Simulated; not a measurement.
# The puckered GeSe monolayer under a gate

How does the puckered GeSe monolayer take up charge from its gate?

Method: plane-wave DFT, PBE-D3(BJ), built-in PAW.

### Step 1. The starting structure

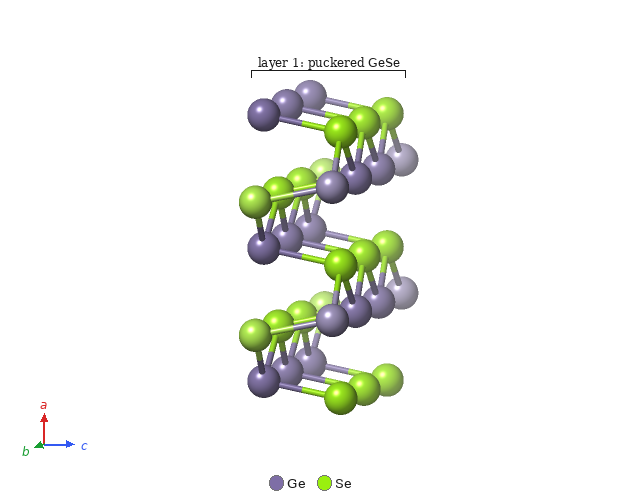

The starting structure, seen from the side, with the c axis across the page (germanium purple, selenium green). 2×2×1 cells are drawn. Some periodic images of atoms are drawn too.

The cell holds 4 atoms: 2 Ge and 2 Se. Its edges and angles: a = 4.260 Å, b = 3.980 Å, c = 36.196 Å, α = 90.0°, β = 90.0°, γ = 90.0°. Vacuum lies along c.

### Step 2. Relaxation

The starting cell is a guess, so the in-plane lattice and the atoms are relaxed first, with the slab cut off from its images along the normal.

File input.yaml:

```yaml
crystal:
  lattice:
    - [4.26, 0.0, 0.0]
    - [0.0, 3.98, 0.0]
    - [0.0, 0.0, 36.1959999996]
  atoms:
    - { symbol: Ge, position: [0.06, 0.0, 0.4641396839] }
    - { symbol: Se, position: [0.44, 0.5, 0.4669024202] }
    - { symbol: Se, position: [0.94, 0.0, 0.5330975798] }
    - { symbol: Ge, position: [0.56, 0.5, 0.5358603161] }
  periodic: [true, true, false]
kpoints:
  mp_grid: { grid: [8, 8, 1] }
hamiltonian:
  xc: pbe
  dispersion: d3bj
scf:
  occupations: { method: fermi_dirac, width: 0.05 }
  convergence: { dr2_threshold: 1.0e-09 }
relax:
  f_tol: 0.004
  max_steps: 90
  cell: {}
output:
  write_potential: true
  write_density: true
  volumetric_format: npy
```

Command:

```sh
dft run input.yaml --threads 4 --pin off --max-ram 16384MiB --backend cpu --events-out ev --progress --plain --runs-dir out
```

Numbers of over 12 decimals in the logs are rounded to 6 here.

Output:

```text
Warning: relax.cell: scf.convergence.dr2_threshold = 1e-9 eV is looser than the 2.52112678915e-10 eV advised for a relaxation that steers and ends on the stress (1e-10 eV for each atom of the cell: 4, times the square of relax.cell.stress_2d_tol = 0.05 N/m over 12.6 Å (the atoms' height at the walk's start and 5 Å past either face), 3.970e-2 GPa, over a crystal's default 0.05). What an SCF threshold leaves in a stress goes as its square root, and in the free energy as the threshold itself, and one threshold admits the most on a small cell: [figures from the program's tests cut] Set scf.convergence.dr2_threshold to 2.52112678915e-10 eV or tighter. [rest of the remark cut]
Engine: dft, aarch64-unknown-linux-gnu
Pseudopotentials: kind: paw
Pseudopotential: Ge, paw, valence charge 14, recommended cutoff 420 eV (normal), Ge.paw
Pseudopotential: Se, paw, valence charge 16, recommended cutoff 420 eV (normal), Se.paw
Functional definition: PBE
  parameter kappa = 0.804
  parameter beta = 0.066725
  exchange = pbe_x(kappa = kappa, mu = beta*pi^2/3)
  correlation = pbe_c(beta = beta)
Crystal: 4 atoms, lattice volume = 613.696 Å³
Basis set: ecut = 420 eV, 12031 PW (Γ), exchange–correlation on 60×54×486 points (8 copies of the dense FFT grid, shifted against one another)
Bands: 36, of which v1, the nominal top of the filled ones, is band 30 counted from 1 (29 counted from 0)
Symmetry: 4 space group operations
Space group: Pmn21 (ITA 31), of the structure as read, at distance tolerance 8.5e-5 Å
k-points: 25 of 64 (time reversal used)
Non-local potential: Ge, projectors of the file, l = 0: 2, l = 1: 2, l = 2: 3, l = 3: 1
Non-local potential: Se, projectors of the file, l = 0: 2, l = 1: 2, l = 2: 3, l = 3: 1
PAW form: soft (Blöchl's): semilocal exchange-correlation on the pseudo side does not see the compensation charge
PAW one-centre angular grid: Ge, 590 points (default); XC on 64 Gauss nodes
PAW one-centre angular grid: Se, 590 points (default); XC on 64 Gauss nodes
Initial density: superposition of atomic densities (neutral atoms: chi_scale 0, normalization atom), corrected by the library's trained network
Initial wavefunctions: pseudopotential atomic-orbital guess
Functional: x = pbe(κ = 0.804, μ = 0.219515), c = pbe(β = 0.066725)
SCF iter   1: F=—  HF=-19529.791947 eV  |F-HF|=—  |Δ(HF+E_count)|=         —  Δρ=8.82e-4  dr2=1.17e-2  ethr=1.77e-3  ⟨swp⟩=9.8  Hψ=4303  notcnv=0
preconditioner: auto → Resta (q_TF=auto, 1.852 Å⁻¹)  ε∞=1.6  [insulator: Δε(μ)=1.334 eV  Ē_g=9.029 eV  σ=0.050 eV  W_gap=1.00  n_scr=68 (ndim 8)  ℏωp=6.7 eV  f_vac=0.813  D(μ)=0.00/eV (n_scr^D=0)  ε∞_Penn≈1.6  vacuum switching on, ρ_ref=5.9e-3 e/Å³]
SCF iter   2: F=—  HF=-19529.786607 eV  |F-HF|=—  |Δ(HF+E_count)|=   5.34e-3  Δρ=4.08e-4  dr2=1.48e-3  ethr=1.95e-5  ⟨swp⟩=3.1  Hψ=1945  notcnv=0  defer=27
SCF iter   3: F=—  HF=-19529.786894 eV  |F-HF|=—  |Δ(HF+E_count)|=   2.87e-4  Δρ=1.29e-4  dr2=2.33e-4  ethr=2.47e-6  ⟨swp⟩=2.8  Hψ=1555  notcnv=0  defer=27
SCF iter   4: F=—  HF=-19529.786962 eV  |F-HF|=—  |Δ(HF+E_count)|=   6.77e-5  Δρ=3.95e-5  dr2=1.89e-5  ethr=3.89e-7  ⟨swp⟩=2.5  Hψ=1199  notcnv=0  defer=27
SCF iter   5: F=—  HF=-19529.786989 eV  |F-HF|=—  |Δ(HF+E_count)|=   2.70e-5  Δρ=1.45e-5  dr2=1.12e-6  ethr=3.14e-8  ⟨swp⟩=3.5  Hψ=1649  notcnv=0  defer=27
SCF iter   6: F=—  HF=-19529.787074 eV  |F-HF|=—  |Δ(HF+E_count)|=   8.51e-5  Δρ=5.53e-6  dr2=1.61e-7  ethr=1.87e-9  ⟨swp⟩=2.8  Hψ=1522  notcnv=0  defer=27
SCF iter   7: F=—  HF=-19529.787074 eV  |F-HF|=—  |Δ(HF+E_count)|=   2.41e-7  Δρ=9.61e-7  dr2=4.66e-9  ethr=2.69e-10  ⟨swp⟩=3.0  Hψ=1601  notcnv=0  defer=27
SCF iter   8: F=—  HF=-19529.787074 eV  |F-HF|=—  |Δ(HF+E_count)|=   1.47e-8  Δρ=3.23e-7  dr2=1.10e-9  ethr=1.67e-12  ⟨swp⟩=11.3  Hψ=6127  notcnv=0
SCF iter   9: F=-19529.787074 eV  HF=-19529.787074 eV  |F-HF|=2.99e-9  |Δ(HF+E_count)|=   2.26e-9  Δρ=1.07e-7  dr2=5.49e-11  ethr=1.67e-12  ⟨swp⟩=8.8  Hψ=4691  notcnv=0
SCF 1 converged in 9 iterations: F = -19529.787074 eV  dr2 = 5.49e-11
  greatest PAW one-centre occupation: 1.000 electrons in one spin orbital (limit 2), on the Se atom at site 1 (counted from 0), in its partial waves of l = 2
relax step   1: F+E_penalty+E_count = -19529.78707398 eV  Δ(F+E_penalty+E_count) = +0.000e0 eV  max|allowed force component| = 4.965e-1 eV/Å  Δτ_max = 0.0000 Å  P = +0.873 N/m  Ω = 613.696 Å³  fix = [c, alpha, beta]  reactions: c +0.000 N/m  (9 SCF iters, accepted)
Crystal: 4 atoms, lattice volume = 606.477 Å³
Basis set: ecut = 420 eV, 11899 PW (Γ), exchange–correlation on 60×54×486 points (8 copies of the dense FFT grid, shifted against one another)
Initial density: handed on by an earlier stage of this run
Initial wavefunctions: those handed on with the density
iter 1 solved again at ethr=4.02e-5 eV; its pass at ethr=3.10e-3 eV (dr2=2.41e-2 eV) is discarded
SCF iter   1: F=—  HF=-19529.860641 eV  |F-HF|=—  |Δ(HF+E_count)|=         —  Δρ=1.70e-3  dr2=2.36e-2  ethr=4.02e-5  ⟨swp⟩=2.2  Hψ=5346  notcnv=0
preconditioner: auto → Resta (q_TF=auto, 1.855 Å⁻¹)  ε∞=1.6  [insulator: Δε(μ)=1.222 eV  Ē_g=8.926 eV  σ=0.050 eV  W_gap=1.00  n_scr=68 (ndim 8)  ℏωp=6.7 eV  f_vac=0.814  D(μ)=0.00/eV (n_scr^D=0)  ε∞_Penn≈1.6  vacuum switching on, ρ_ref=5.8e-3 e/Å³]
SCF iter   2: F=—  HF=-19529.855488 eV  |F-HF|=—  |Δ(HF+E_count)|=   5.15e-3  Δρ=7.66e-4  dr2=2.95e-3  ethr=3.93e-5  ⟨swp⟩=2.0  Hψ=1219  notcnv=0
SCF iter   3: F=—  HF=-19529.855376 eV  |F-HF|=—  |Δ(HF+E_count)|=   1.12e-4  Δρ=2.89e-4  dr2=4.85e-4  ethr=4.91e-6  ⟨swp⟩=3.6  Hψ=1919  notcnv=0
SCF iter   4: F=—  HF=-19529.855393 eV  |F-HF|=—  |Δ(HF+E_count)|=   1.73e-5  Δρ=7.13e-5  dr2=2.29e-5  ethr=8.08e-7  ⟨swp⟩=3.4  Hψ=1707  notcnv=0
SCF iter   5: F=—  HF=-19529.855400 eV  |F-HF|=—  |Δ(HF+E_count)|=   7.08e-6  Δρ=1.54e-5  dr2=1.15e-6  ethr=3.81e-8  ⟨swp⟩=3.7  Hψ=1936  notcnv=0
SCF iter   6: F=—  HF=-19529.855480 eV  |F-HF|=—  |Δ(HF+E_count)|=   8.00e-5  Δρ=3.76e-6  dr2=5.64e-8  ethr=1.92e-9  ⟨swp⟩=2.8  Hψ=1765  notcnv=0
SCF iter   7: F=—  HF=-19529.855481 eV  |F-HF|=—  |Δ(HF+E_count)|=   1.15e-7  Δρ=1.06e-6  dr2=6.19e-9  ethr=9.40e-11  ⟨swp⟩=3.5  Hψ=1956  notcnv=0
SCF iter   8: F=-19529.855481 eV  HF=-19529.855481 eV  |F-HF|=2.50e-9  |Δ(HF+E_count)|=   2.16e-8  Δρ=2.98e-7  dr2=4.75e-10  ethr=1.67e-12  ⟨swp⟩=10.9  Hψ=5873  notcnv=0
SCF 2 converged in 8 iterations: F = -19529.855481 eV  dr2 = 4.75e-10
[...]
SCF iter   2: F=—  HF=-19529.863317 eV  |F-HF|=—  |Δ(HF+E_count)|=   1.10e-3  Δρ=8.93e-4  dr2=2.70e-3  ethr=2.08e-5  ⟨swp⟩=2.0  Hψ=1138  notcnv=0
SCF iter   3: F=—  HF=-19529.863538 eV  |F-HF|=—  |Δ(HF+E_count)|=   2.21e-4  Δρ=2.49e-4  dr2=7.56e-4  ethr=4.51e-6  ⟨swp⟩=3.6  Hψ=1899  notcnv=0
SCF iter   4: F=—  HF=-19529.863358 eV  |F-HF|=—  |Δ(HF+E_count)|=   1.80e-4  Δρ=4.15e-5  dr2=7.34e-6  ethr=1.26e-6  ⟨swp⟩=3.7  Hψ=1812  notcnv=0
SCF iter   5: F=—  HF=-19529.863348 eV  |F-HF|=—  |Δ(HF+E_count)|=   1.01e-5  Δρ=1.14e-5  dr2=1.39e-6  ethr=1.22e-8  ⟨swp⟩=3.0  Hψ=1822  notcnv=0
SCF iter   6: F=—  HF=-19529.863428 eV  |F-HF|=—  |Δ(HF+E_count)|=   8.01e-5  Δρ=3.83e-6  dr2=9.95e-8  ethr=2.32e-9  ⟨swp⟩=2.6  Hψ=1206  notcnv=0
SCF iter   7: F=—  HF=-19529.863428 eV  |F-HF|=—  |Δ(HF+E_count)|=   9.45e-8  Δρ=1.01e-6  dr2=1.02e-8  ethr=1.66e-10  ⟨swp⟩=3.0  Hψ=1870  notcnv=0
SCF iter   8: F=-19529.863428 eV  HF=-19529.863428 eV  |F-HF|=1.93e-9  |Δ(HF+E_count)|=   1.81e-8  Δρ=2.83e-7  dr2=3.46e-10  ethr=1.67e-12  ⟨swp⟩=8.6  Hψ=6589  notcnv=0
SCF 3 converged in 8 iterations: F = -19529.863428 eV  dr2 = 3.46e-10
  greatest PAW one-centre occupation: 1.000 electrons in one spin orbital (limit 2), on the Se atom at site 2 (counted from 0), in its partial waves of l = 2
relax step   3: F+E_penalty+E_count = -19529.86342842 eV  Δ(F+E_penalty+E_count) = -7.948e-3 eV  max|allowed force component| = 8.307e-2 eV/Å  Δτ_max = 0.0864 Å  P = -0.012 N/m  Ω = 608.574 Å³  energy of the carried Pulay correction = +9.312e-5 eV  fix = [c, alpha, beta]  reactions: c +0.000 N/m  (8 SCF iters, accepted)
[...]
relax step   4: F+E_penalty+E_count = -19529.86631932 eV  Δ(F+E_penalty+E_count) = -2.891e-3 eV  max|allowed force component| = 1.615e-2 eV/Å  Δτ_max = 0.0341 Å  P = +0.072 N/m  Ω = 608.729 Å³  energy of the carried Pulay correction = +9.029e-5 eV  fix = [c, alpha, beta]  reactions: c +0.000 N/m  (7 SCF iters, accepted)
[...]
relax step   5: F+E_penalty+E_count = -19529.86656509 eV  Δ(F+E_penalty+E_count) = -2.458e-4 eV  max|allowed force component| = 9.757e-3 eV/Å  Δτ_max = 0.0080 Å  P = +0.173 N/m  Ω = 606.608 Å³  energy of the carried Pulay correction = +1.291e-4 eV  fix = [c, alpha, beta]  reactions: c +0.000 N/m  (7 SCF iters, accepted)
[...]
relax step   6: F+E_penalty+E_count = -19529.86705049 eV  Δ(F+E_penalty+E_count) = -4.854e-4 eV  max|allowed force component| = 3.576e-3 eV/Å  Δτ_max = 0.0037 Å  P = +0.056 N/m  Ω = 607.923 Å³  energy of the carried Pulay correction = +1.050e-4 eV  fix = [c, alpha, beta]  reactions: c +0.000 N/m  (6 SCF iters, accepted)
[...]
relax step   7: F+E_penalty+E_count = -19529.86717857 eV  Δ(F+E_penalty+E_count) = -1.281e-4 eV  max|allowed force component| = 3.435e-4 eV/Å  Δτ_max = 0.0024 Å  P = +0.002 N/m  Ω = 608.427 Å³  energy of the carried Pulay correction = +9.580e-5 eV  fix = [c, alpha, beta]  reactions: c +0.000 N/m  (6 SCF iters, accepted)
Initial wavefunctions: pseudopotential atomic-orbital guess (no wavefunctions were taken with the density)
iter 1 solved again at ethr=1.62e-7 eV; its pass at ethr=3.10e-3 eV (dr2=9.71e-5 eV) is discarded
SCF iter   1: F=—  HF=-19529.867024 eV  |F-HF|=—  |Δ(HF+E_count)|=         —  Δρ=2.10e-6  dr2=1.09e-8  ethr=1.62e-7  ⟨swp⟩=5.8  Hψ=7311  notcnv=0
eigensolver tolerance schedule: the retry pair's looser diagonalisation over-reported the residual by 8931.52 of it (diagonalisation noise at 0.87 of the residual, at the tolerance the schedule requests for it); recorded, not acted on — ethr = c·dr2/N_el stays at c = 1.0e-1
preconditioner: auto → Resta (q_TF=auto, 1.854 Å⁻¹)  ε∞=1.6  [insulator: Δε(μ)=1.186 eV  Ē_g=8.900 eV  σ=0.050 eV  W_gap=1.00  n_scr=68 (ndim 8)  ℏωp=6.7 eV  f_vac=0.815  D(μ)=0.00/eV (n_scr^D=0)  ε∞_Penn≈1.6  vacuum switching on, ρ_ref=5.7e-3 e/Å³]
SCF iter   2: F=—  HF=-19529.867087 eV  |F-HF|=—  |Δ(HF+E_count)|=   6.31e-5  Δρ=1.44e-6  dr2=7.01e-9  ethr=1.81e-11  ⟨swp⟩=5.0  Hψ=2962  notcnv=0
SCF iter   3: F=—  HF=-19529.867087 eV  |F-HF|=—  |Δ(HF+E_count)|=   2.82e-9  Δρ=6.24e-7  dr2=1.14e-9  ethr=1.17e-11  ⟨swp⟩=2.4  Hψ=1189  notcnv=0
SCF iter   4: F=-19529.867087 eV  HF=-19529.867087 eV  |F-HF|=1.46e-11  |Δ(HF+E_count)|=  7.79e-10  Δρ=1.02e-7  dr2=8.37e-11  ethr=1.67e-12  ⟨swp⟩=15.0  Hψ=6220  notcnv=0
SCF 8 converged in 4 iterations: F = -19529.867087 eV  dr2 = 8.37e-11
relax step   8: F+E_penalty+E_count = -19529.86708725 eV  Δ(F+E_penalty+E_count) = +9.132e-5 eV  max|allowed force component| = 3.602e-4 eV/Å  Δτ_max = 0.0000 Å  P = +0.001 N/m  Ω = 608.427 Å³  fix = [c, alpha, beta]  reactions: c +0.000 N/m  stress off target by 1.14e-2 N/m on what of the cell is left free  SCF on the basis re-selected at this cell (its energy is not comparable with the rows above)  (4 SCF iters)
basis re-selected at this cell: Δ(F+E_penalty+E_count) = +9.132e-5 eV, ΔP = -0.000 N/m vs the last step (what re-selecting the basis moved, of the pressure what is left beyond the Pulay correction that the steps carried, after the strain that the cell walked since its last selection, with what the two solves' SCF thresholds leave and, on support functions, any second-order correction that the steps lacked; it is no m [...]
SCF converged after 4 iterations
Free energy (F): -19529.867087 eV
Harris-Foulkes:  -19529.867087 eV  (|F-HF|=1.46e-11)
Internal energy: -19529.867086 eV  (E = F + TS)
E sigma→0 (E₀):  -19529.867087 eV
Entropy (-TS):   -0.000001 eV (-0.000 meV/atom)
Fermi energy:    -3.921935 eV
--- Per-component energies (eV) ---
  E_band       = -1825.171695
  E_kinetic    = 454.187704
  E_local      = -155054.180528  (includes V_loc(G=0)·N_el)
  E_nonlocal   = -363.438527
  E_hartree    = 76815.122850
  E_xc         = -358.168739
  E_vxc        = -323.086395  (∫ρ·V_xc dr)
  E_paw        = -7851.955106  (= ΣΔE_a)
  E_vpaw       = -168.897614  (= ΣTr[D̂ρ^β])
  E_aug_tail   = -0.000618  (compensation charges beyond the density's cutoff)
  E_ewald      = 66829.507411
  E_disp       = -0.941535  (pairwise vdW)
  E_smearing   = -0.000001  (= −TS)
  E_closure    = 0.000000  (closes the sum)
  Σ components = -19529.867087   (vs F -19529.867087, Δ=0.00e0)
--- Forces (eV/Å), atoms counted from 1 ---
  atom   1  Ge     0.00024193     0.00000000    -0.00010232
  atom   2  Se    -0.00024142     0.00000000    -0.00036016
  atom   3  Se    -0.00024142     0.00000000     0.00036016
  atom   4  Ge     0.00024193     0.00000000     0.00010232
  max |Σ_I F_I| component: 1.03e-6 eV/Å
--- 2D stress c σ (N/m, compression-positive) ---
       -0.008570      -0.000000      -0.000000
       -0.000000       0.011420       0.000000
       -0.000000       0.000000       0.000000
  P = ½ c Tr σ = 0.0014 N/m
--- Band table (eV; the first three rows and the last of 25) ---
  k-point 0: bands = [... 26 lower, -7.7691, -6.3965, -6.3672, -5.2659, -2.9399, -1.7013, -1.0152, -0.4375, ... 2 higher]
  k-point 1: bands = [... 26 lower, -7.6430, -6.5137, -5.9807, -5.3130, -2.9173, -1.3448, -1.2710, -0.9481, ... 2 higher]
  k-point 2: bands = [... 26 lower, -7.3134, -6.4244, -5.5082, -5.4487, -2.7685, -2.4574, -1.9036, -1.1741, ... 2 higher]
  k-point 24: bands = [... 26 lower, -8.2511, -8.2511, -6.3668, -6.3668, -1.3297, -1.3297, 0.5774, 0.5774, ... 2 higher]
  the weakly bound empty levels are not read free of the cell's end (no_gap_told)
--- Relaxed structure (7 steps of the walk, 7 accepted, 1 SCFs on fresh bases) ---
  F+E_penalty+E_count = -19529.86708725 eV   max|allowed force component| = 3.602e-4 eV/Å   (the final SCF, on the basis selected at the relaxed cell)
  cell:  # Å, volume = 608.4274 Å³
    - [4.247048, 0, 0]
    - [0, 3.957865, 0]
    - [0, 0, 36.1959999996]
  atoms:
    - { symbol: Ge, position: [0.041662, 1.1812856478548935e-18, 0.466480] }
    - { symbol: Se, position: [0.458338, 0.5, 0.464198] }
    - { symbol: Se, position: [0.958338, 1.3653251513356503e-18, 0.535802] }
    - { symbol: Ge, position: [0.541662, 0.5, 0.533520] }
```

The job ended after 79 s (4 threads of Arm Neoverse V2, shared host; peak memory 1.1 GiB; 5 min of CPU time).

Step by step:

| step | energy less that of the first step (eV) | largest force component (eV/Å) | volume (Å³) |
| --- | --- | --- | --- |
| 1 | 0.0000 | 0.4965 | 613.70 |
| 2 | -0.0684 | 0.1646 | 606.48 |
| 3 | -0.0764 | 0.0831 | 608.57 |
| 4 | -0.0792 | 0.0161 | 608.73 |
| 5 | -0.0795 | 0.0098 | 606.61 |
| 6 | -0.0800 | 0.0036 | 607.92 |
| 7 | -0.0801 | 0.0003 | 608.43 |
| 8* | -0.0800 | 0.0004 | 608.43 |

Relaxation steps marked * repeat the geometry before them on a plane-wave basis chosen anew for their cell, so energy and pressure can jump there.

The run keeps the 4 symmetry operations that it works with, so distortions that break them were not tested.

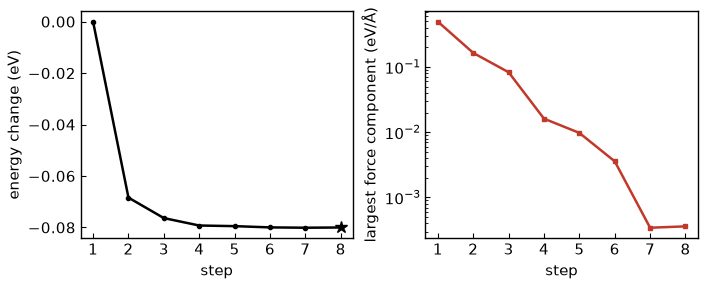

Energy and largest force along the relaxation. Stars mark steps on a basis chosen anew.

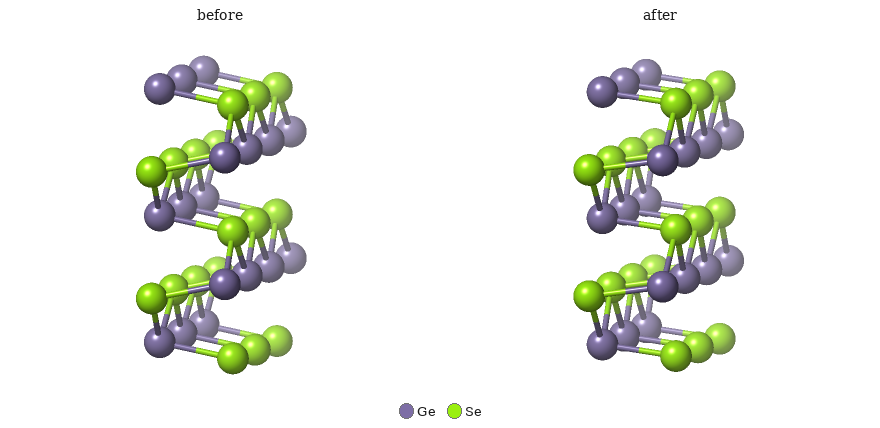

Before and after, at one scale.

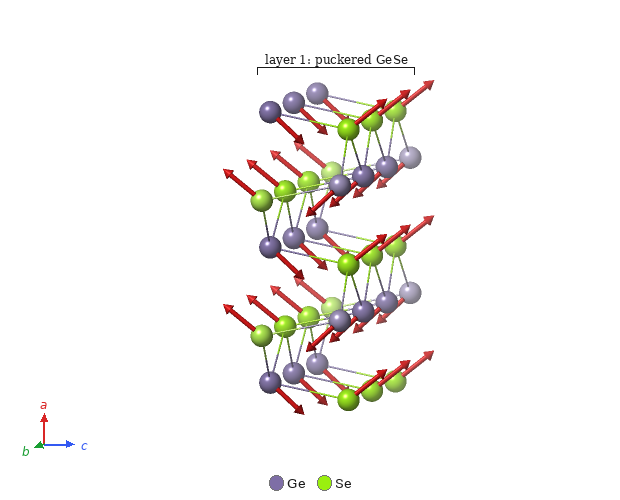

Displacements in the relaxation, exaggerated, measured against the changing cell; the longest in the cell stands for 0.13 Å. 2×2×1 cells are drawn. Some periodic images of atoms are drawn too.

| cell as run | before | after | change |
| --- | --- | --- | --- |
| a (Å) | 4.260 | 4.247 | -0.3 % |
| b (Å) | 3.980 | 3.958 | -0.6 % |

The atoms that moved most (Å, along periodic axes as changes of fractional coordinates times the final cell, across vacuum about the mean position):

| atom | dx | dy | dz | length |
| --- | --- | --- | --- | --- |
| Se3 | 0.078 | 0.000 | 0.098 | 0.125 |
| Se2 | 0.078 | 0.000 | -0.098 | 0.125 |
| Ge4 | -0.078 | 0.000 | -0.085 | 0.115 |
| Ge1 | -0.078 | 0.000 | 0.085 | 0.115 |

The relaxed structure:

```xyz
4
Lattice="4.2470 0.0000 0.0000 0.0000 3.9579 0.0000 0.0000 0.0000 36.1960" Properties=species:S:1:pos:R:3
Ge    0.1769    0.0000   16.8847
Se    1.9466    1.9789   16.8021
Se    4.0701    0.0000   19.3939
Ge    2.3005    1.9789   19.3113
```

The lattice constant a goes from 4.260 to 4.247 Å.

(Continued in part 2 of 4.)

[Logs are printed without paths, hosts, clocks, repeated set-up lines and the standing remarks that a program may print on its own settings, such as how far it seeks lower states.]

[Hosts, paths, dates, database ids (printed as entryN), source tags and the programs' standing remarks are cut or masked in the printed files.]

[Maps of the electrostatic potential energy from the program leave out the sawtooth potential of an applied field or a dipole correction, so their vacuum need not be flat; planar profiles and work functions include it.]
